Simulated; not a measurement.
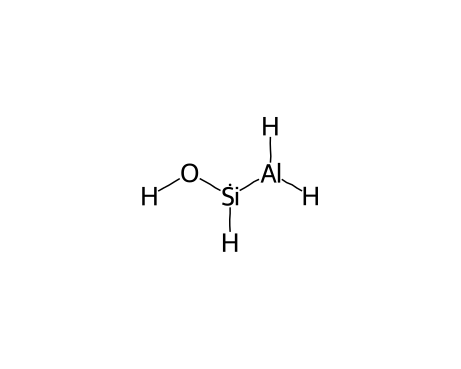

Figure made from data computed with an electronic-structure code.

Charge 0, doublet.

Give its SMILES.

Answer. O[SiH][AlH2]

What is the molecular formula?

Answer. AlH4OSi.

An optimisation with PBE0-D4/def2-TZVP gave a structure of which point group?

Answer. Cs.

The PBE0-D4/def2-TZVP relaxation behind this (7 atoms in its input) took 60 s of wall time on 2 threads of Arm Neoverse V1. The host was shared with other jobs. The program was a development build.
